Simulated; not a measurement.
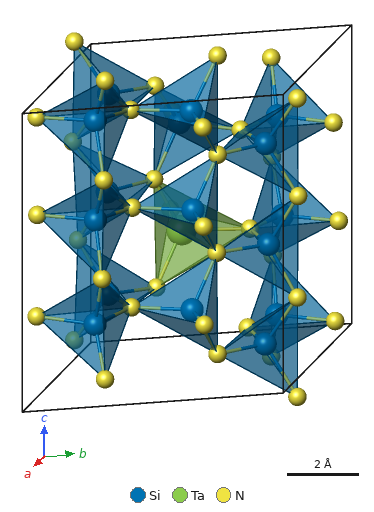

A defect cell of composition Si$_{16}$TaN$_{24}$ (cell charge −2), before the relaxation. Style: polyhedral. Shown: the cell of the calculation, slightly off an axis.

Method: DFT, HSE06, PAW, plane waves.

Input file:
```yaml
crystal:
  lattice:
    - [7.624715, 0.000000, 0.000000]
    - [-3.812357, 6.603197, 0.000000]
    - [0.000000, 0.000000, 8.731299]
  atoms:
    - { symbol: Si, position: [0.164680, 0.756598, 0.083026] }
    - { symbol: Si, position: [0.169905, 0.778815, 0.415879] }
    - { symbol: Si, position: [0.171360, 0.760359, 0.751515] }
    - { symbol: Si, position: [0.232980, 0.400885, 0.765530] }
    - { symbol: Si, position: [0.594391, 0.824515, 0.081405] }
    - { symbol: Si, position: [0.602070, 0.839077, 0.415879] }
    - { symbol: Si, position: [0.590946, 0.824491, 0.752237] }
    - { symbol: Si, position: [0.829608, 0.233722, 0.239484] }
    - { symbol: Si, position: [0.825351, 0.234148, 0.588071] }
    - { symbol: Si, position: [0.834746, 0.235683, 0.923492] }
    - { symbol: Si, position: [0.757944, 0.587047, 0.249012] }
    - { symbol: Si, position: [0.763504, 0.592003, 0.584480] }
    - { symbol: Si, position: [0.757990, 0.583998, 0.916284] }
    - { symbol: Si, position: [0.410248, 0.174378, 0.246288] }
    - { symbol: Si, position: [0.407410, 0.169858, 0.589063] }
    - { symbol: Si, position: [0.404564, 0.173955, 0.916634] }
    - { symbol: Ta, position: [0.243379, 0.411881, 0.406997], spin: 0.125 }
    - { symbol: N, position: [0.341675, 0.691529, 0.086014], spin: 0.125 }
    - { symbol: N, position: [0.343845, 0.700863, 0.416983], spin: 0.125 }
    - { symbol: N, position: [0.331382, 0.661465, 0.748157] }
    - { symbol: N, position: [0.668319, 0.331519, 0.252693] }
    - { symbol: N, position: [0.666095, 0.333691, 0.585840] }
    - { symbol: N, position: [0.666421, 0.327843, 0.913829] }
    - { symbol: N, position: [0.327228, 0.022741, 0.083080] }
    - { symbol: N, position: [0.328115, 0.036890, 0.418040] }
    - { symbol: N, position: [0.337212, 0.019256, 0.750580] }
    - { symbol: N, position: [0.969625, 0.308880, 0.083278], spin: 0.125 }
    - { symbol: N, position: [0.952297, 0.292927, 0.416295], spin: 0.125 }
    - { symbol: N, position: [0.972247, 0.304780, 0.750793] }
    - { symbol: N, position: [0.701345, 0.670052, 0.082306] }
    - { symbol: N, position: [0.686325, 0.662923, 0.418315] }
    - { symbol: N, position: [0.697601, 0.669170, 0.749270] }
    - { symbol: N, position: [0.683081, 0.971551, 0.248517] }
    - { symbol: N, position: [0.675357, 0.972076, 0.586680] }
    - { symbol: N, position: [0.678439, 0.970204, 0.914468] }
    - { symbol: N, position: [0.021510, 0.703592, 0.252609] }
    - { symbol: N, position: [0.025719, 0.701617, 0.582855] }
    - { symbol: N, position: [0.022230, 0.697441, 0.914644] }
    - { symbol: N, position: [0.326588, 0.337250, 0.239252], spin: 0.125 }
    - { symbol: N, position: [0.301377, 0.321573, 0.597098], spin: 0.125 }
    - { symbol: N, position: [0.313448, 0.328598, 0.912036], spin: 0.125 }
  symmetry: { detect: false }
kpoints:
  mp_grid: { grid: [1, 1, 1], shift: [0.25, 0.25, 0.25] }
hamiltonian:
  xc: hse06
total_charge: -2
magnetization:
  spin_polarized: true
scf:
  occupations: { method: fermi_dirac, width: 0.01 }
relax:
  f_tol: 0.03
  max_steps: 80
  escape_saddle: false
  adjacent_minimum: "off"
output:
  forces: true
  eigenvalues: true
  populations: true
  charged_corrections: { epsilon: 8 }
  eigenstates: { kpoints: [[0.25, 0.25, 0.25]], e_range: [-6.0, 6.0], localisation: true }
```

Run as
```bash
dft run in.yaml --threads 7 --pin off --max-ram 26600MiB --runs-dir r --events-out ev --progress --plain
```

Where does the relaxation end?

The largest move is that of N18, 0.060 Å roughly along [1 2 0]. By element the largest moves are N 0.060 Å, Si 0.050 Å, Ta 0.029 Å. The cell stays as it was. Some distances before and after: Ta17–N31 2.935 → 2.987 Å, Si5–N18 1.670 → 1.690 Å, Si1–N24 1.772 → 1.755 Å, Si4–N41 1.629 → 1.613 Å. Bond angles that change, for instance: Si1–N18–Si5 133.2° → 136.5°, N18–Si1–N24 97.8° → 94.8°, N18–Si5–N35 110.5° → 108.1°. After 4 geometry steps the energy has fallen by 94.4 meV per cell of the calculation. The largest force component goes from 1 to 0.013 eV/Å. The run took 3.9 min on 7 threads of Arm Neoverse-V2, peak memory 1.7 GiB.

Step by step:

```tsv
step	E − E(0), meV/atom	largest force component, eV/Å
0	0.00	1.0209
1	-1.51	0.6340
2	-2.27	0.1043
3	-2.30	0.0415
4	-2.30	0.0128
```

The end point in the same view:

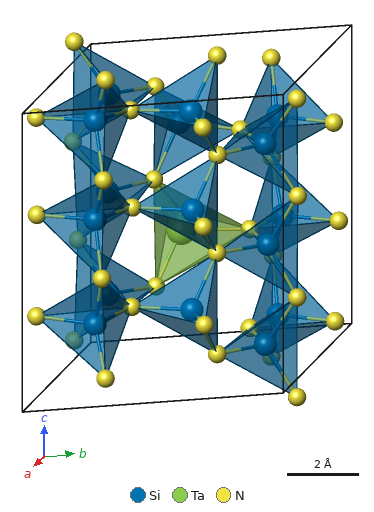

Limits of the set-up: the periodic images lie only 7.6 Å apart, so the values are limited by the cell's size; the cell is charged, on a uniform background, and energies carry no finite-size correction.
